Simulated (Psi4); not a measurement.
# C2H6 (ethane): wB97M-V/def2-SVPD

What is the vertical singlet–triplet gap of C2H6 (ethane) at wB97M-V/def2-SVPD? 

The calculation is run with Psi4 1.11.

## 1. The system as given

The species is C2H6 (8 atoms), meant as a singlet with charge 0. As SMILES, `CC`. The shape is that of a PBE0-D4/def2-TZVP optimisation.

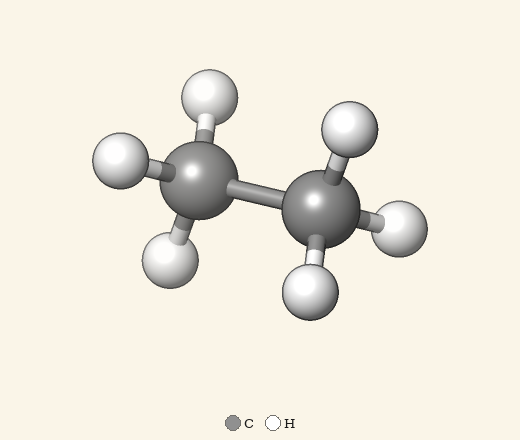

Viewed from a chosen angle; carbon grey, hydrogen white.

## 2. The energy at wB97M-V/def2-SVPD

The input, calc.py:

```python
import psi4

psi4.set_memory('1600 MB')
psi4.set_num_threads(1)
psi4.core.set_output_file('run.log', False)

geom = psi4.geometry("""
0 1
C     -0.326800     0.132200    -0.672500
C      0.326800    -0.132200     0.672500
H      0.070500    -0.529600    -1.445900
H     -1.407100    -0.025700    -0.629000
H     -0.158600     1.160200    -1.002400
H     -0.070400     0.529600     1.445900
H      1.407100     0.025600     0.628900
H      0.158500    -1.160100     1.002500
symmetry c1
no_reorient
no_com
""")

psi4.set_options({
    'basis': 'def2-SVPD',
    'reference': 'rks',
    'puream': True,
    'e_convergence': 1e-09,
    'd_convergence': 1e-08,
    'scf_type': 'pk',
    'dft_radial_points': 99,
    'dft_spherical_points': 590,
})

e_tot, wfn = psi4.energy('wb97m-v', return_wfn=True)
print('E =', round(e_tot, 9))
for k, v in sorted(psi4.core.scalar_variables().items()):
    print(f'{k:45s} {v:18.10f}')
```

Command:

```
$ python calc.py
```

run.log, cut to the lines that bear on the results:

```text
[...]
  Running in c1 symmetry.
[...]
  Nuclear repulsion =   42.328529513041303
[...]
  Multiplicity = 1
[...]
  Nalpha       = 9
  Nbeta        = 9
[...]
    Number of basis functions: 88
[...]
   @RKS iter   1:   -79.56000713104214   -3.69210e-01   5.80847e-03 DIIS/ADIIS
[...]
   @RKS iter   9:   -79.70397410150933   -2.07478e-12   9.55215e-09 DIIS
[...]
    Orbital Energies [Eh]
    ---------------------
    Doubly Occupied:
       1A    -10.344733     2A    -10.344621     3A     -0.867276
       4A     -0.722636     5A     -0.539445     6A     -0.539431
       7A     -0.470286     8A     -0.438355     9A     -0.438334
[...]
  @RKS Final Energy:   -79.70397410150933
   => Energetics <=
    Nuclear Repulsion Energy =             42.3285295130413033
    One-Electron Energy =                -189.2191592553502346
    Two-Electron Energy =                  75.9428283369011012
    DFT Exchange-Correlation Energy =      -8.8282814154617846
    Empirical Dispersion Energy =           0.0000000000000000
    VV10 Nonlocal Energy =                  0.0721087193602818
    Total Energy =                        -79.7039741015093313
[...]
 Multipole Moments:
 ------------------------------------------------------------------------------------
     Multipole            Electronic (a.u.)      Nuclear  (a.u.)        Total (a.u.)
 ------------------------------------------------------------------------------------
 L = 1.  Multiply by 2.5417464519 to convert [e a0] to [Debye]
 Dipole X            :         -0.0000063            0.0000000           -0.0000063
 Dipole Y            :         -0.0000105           -0.0000000           -0.0000105
 Dipole Z            :          0.0000221            0.0000000            0.0000221
 Magnitude           :                                                    0.0000252
[...]
```

Standard output:

```text
E = -79.703974102
CURRENT ENERGY                                    -79.7039741015
CURRENT REFERENCE ENERGY                          -79.7039741015
DD SOLVATION ENERGY                                 0.0000000000
DFT FUNCTIONAL TOTAL ENERGY                       -79.7039741015
DFT TOTAL ENERGY                                  -79.7039741015
DFT VV10 ENERGY                                     0.0721087194
DFT XC ENERGY                                      -8.8282814155
GRID ELECTRONS ALPHA                                9.0000001017
GRID ELECTRONS BETA                                 9.0000001017
GRID ELECTRONS TOTAL                               18.0000002035
NUCLEAR REPULSION ENERGY                           42.3285295130
ONE-ELECTRON ENERGY                              -189.2191592554
PCM POLARIZATION ENERGY                             0.0000000000
PE ENERGY                                           0.0000000000
SCF ITERATION ENERGY                              -79.7039741015
SCF ITERATIONS                                      9.0000000000
SCF TOTAL ENERGY                                  -79.7039741015
TWO-ELECTRON ENERGY                                75.9428283369
XC GRID RADIAL POINTS                              99.0000000000
XC GRID SPHERICAL POINTS                          590.0000000000
XC GRID TOTAL POINTS                           445522.0000000000
```

It took 95 s on 1 thread of Intel Xeon Platinum 8488C (Sapphire Rapids), shared host; peak memory 0.98 GiB.

## 3. The triplet

The input, job.in:

```
memory 1.6 GB

molecule system {
  0 3
  C
  C 1 1.518593
  H 1 1.092691 2 111.40401
  H 1 1.092645 3 107.4662 2 -122.30675
  H 1 1.092662 4 107.46822 3 115.39684
  H 2 1.092655 1 111.40719 4 -60.00312
  H 2 1.092634 6 107.46876 1 122.30571
  H 2 1.092613 7 107.47054 6 -115.39118
  symmetry c1
}

set {
  basis                def2-SVPD
  reference            uks
  puream               true
  e_convergence        1e-09
  d_convergence        1e-08
  scf_type             pk
  dft_radial_points    99
  dft_spherical_points 590
  maxiter              100
}

E = energy("wb97m-v")
```

Command:

```
$ psi4 -n 1 job.in job.out
```

job.out, cut to the lines that bear on the results:

```text
[...]
  Running in c1 symmetry.
[...]
  Nuclear repulsion =   42.328531677924381
[...]
  Multiplicity = 3
[...]
  Nalpha       = 10
  Nbeta        = 8
[...]
    Number of basis functions: 88
[...]
   @UKS iter   1:   -79.26934090340974   -7.85429e-02   4.30369e-03 ADIIS/DIIS
[...]
   @UKS iter  28:   -79.35577561471543   -9.86233e-12   4.99671e-09 DIIS
[...]
   @S^2 Observed:                2.003027356E+00
[...]
    Orbital Energies [Eh]
    ---------------------
    Alpha Occupied:
       1A    -10.440037     2A    -10.439926     3A     -0.966598
       4A     -0.826422     5A     -0.648348     6A     -0.624411
       7A     -0.569352     8A     -0.548229     9A     -0.523311
      10A     -0.104322
    Alpha Virtual:
      11A      0.069652    12A      0.106469    13A      0.117366
      14A      0.139136    15A      0.140699    16A      0.172930
      17A      0.188799    18A      0.193066    19A      0.201136
      20A      0.206274    21A      0.209183    22A      0.264565
      23A      0.265030    24A      0.299036    25A      0.305418
[...]
  @UKS Final Energy:   -79.35577561471543
   => Energetics <=
    Nuclear Repulsion Energy =             42.3285316779243814
    One-Electron Energy =                -187.4608677396304870
    Two-Electron Energy =                  74.3976596348693704
    DFT Exchange-Correlation Energy =      -8.6918895593798808
    Empirical Dispersion Energy =           0.0000000000000000
    VV10 Nonlocal Energy =                  0.0707903715011836
    Total Energy =                        -79.3557756147154265
[...]
 Multipole Moments:
 ------------------------------------------------------------------------------------
     Multipole            Electronic (a.u.)      Nuclear  (a.u.)        Total (a.u.)
 ------------------------------------------------------------------------------------
 L = 1.  Multiply by 2.5417464519 to convert [e a0] to [Debye]
 Dipole X            :          0.0000689            0.0000000            0.0000690
 Dipole Y            :         -0.0001244           -0.0000004           -0.0001249
 Dipole Z            :          0.0002742           -0.0000002            0.0002740
 Magnitude           :                                                    0.0003089
[...]
```

It took 4.8 min on 1 thread of Intel Xeon Platinum 8488C (Sapphire Rapids), shared host; peak memory 0.99 GiB.

## 4. Outcome

At wB97M-V/def2-SVPD:

| quantity | value |
| --- | --- |
| singlet: total energy | -79.70397 Eh |
| singlet: dipole moment | 0.00 D |
| singlet: HOMO energy | -11.93 eV |
| singlet: LUMO energy | 1.90 eV |
| singlet: HOMO–LUMO gap | 13.83 eV |
| triplet: total energy | -79.35578 Eh |
| triplet: dipole moment | 0.00 D |
| triplet: HOMO energy (highest over α and β) | -2.84 eV |
| triplet: ⟨S²⟩ | 2.003 |
| vertical energy of the triplet above the singlet | 9.475 eV |

What this shows: At this shape the triplet lies 9.47 eV (218 kcal/mol) above the singlet.
